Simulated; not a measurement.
# Where Mg sits on Au(100)

Mg atoms on one face of an Au(100) slab of four planes, one for every four atoms of the outermost plane. The atoms were relaxed with r²SCAN. Deeper planes are drawn paler.

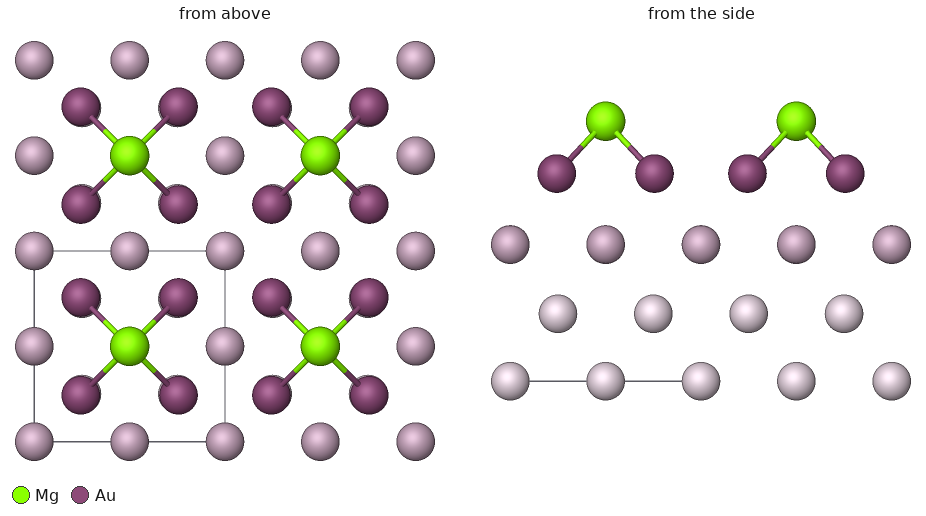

Each Mg sits in a hollow between four atoms, 1.58 Å above the outermost plane of Au, with Mg–Au distances of 2.62 Å. Whether another site would be lower in energy isn't told by this run.

The run (relaxation of atoms and DOS, r2SCAN, MgAu16, 17 atoms, k-mesh 5×5×1, cutoff 500 eV) took 6.1 min on 4 threads of Arm Neoverse V2, shared host.
